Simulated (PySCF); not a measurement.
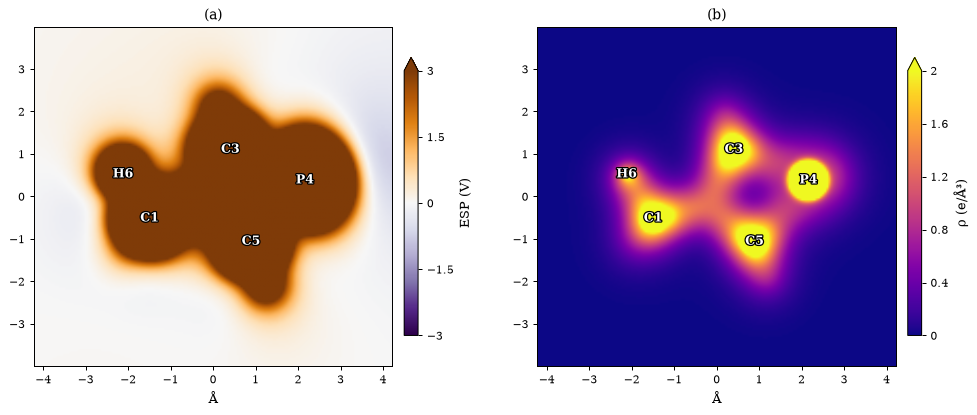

*C4H9P (SMILES CC1CPC1). (a) electrostatic potential; (b) total electron density on the plane of atoms C3, P4 and C5.*

Geometry: GFN2-xTB, normal-mode sample at 300 K.

All numbers below come from PBE0/pcSseg-1, SCF density, gas phase, non-relativistic (PySCF 2.14.0).

Input

```
{"job": {"kind": "nmr", "xc": "PBE0", "basis": "pcSseg-1"}, "charge": 0, "multiplicity": 1}
C      1.535940    -0.400480     0.206101
C      0.131558    -0.014182     0.384949
C     -0.289613     1.199871    -0.379244
P     -2.021104     0.472685    -0.688952
C     -0.807958    -0.952777    -0.239734
H      2.173626     0.629325     0.191239
H      1.820654    -1.060691    -0.787313
H      1.897421    -1.038588     1.177740
H     -0.085339     0.179464     1.447499
H     -0.126946     2.228755     0.100582
H      0.145637     1.375825    -1.310568
H     -2.452383     0.434816     0.594025
H     -0.423618    -1.322020    -1.242176
H     -1.268699    -1.890508     0.282803
```

Run with:

```sh
OMP_NUM_THREADS=1 python probes_run.py task.json out
```

Question: What do the fields say about this system?

Answer: The plane passes through C, P and H nuclei. C–P (1.90 Å): ρ is about 1 e/Å³ halfway. Outside the dense part of the molecule the potential is most negative (−0.7 V) near P4.

Cost: the PBE0/pcSseg-1 NMR shielding run behind this (14 atoms in its input) took 16 s on one thread of Arm Neoverse V1, with a peak memory of 0.66 GiB. The host was shared, so the time is rough.
